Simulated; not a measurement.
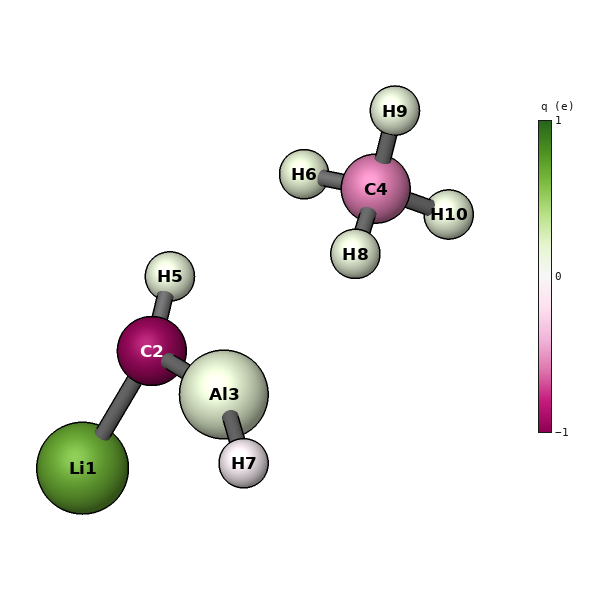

Atoms are coloured by their Mulliken charges. The computed structure is the end point of a PBE0-D4/def2-TZVP optimisation. No frequency run is at hand to confirm it as a minimum. Properties computed with RKS PBE0-D4/def2-TZVP.

Which atom carries the highest charge (most positive or least negative)?

Li1 (0.69 e).

And the lowest?

C2 (−0.95 e).

Give the Mulliken charges atom by atom.

```
atom  value (e)
 Li1       0.69
  C2      −0.95
 Al3       0.17
  C4      −0.57
  H5       0.15
  H6       0.17
  H7      −0.07
  H8       0.15
  H9       0.14
 H10       0.14
```

Mulliken values depend strongly on the basis set and can even reverse the polarity of a bond.

Timing: the PBE0-D4/def2-TZVP run behind this (10 atoms in its input) took 87 s of wall time on 2 threads of Arm Neoverse V2. The host was shared, and the program was a development build.
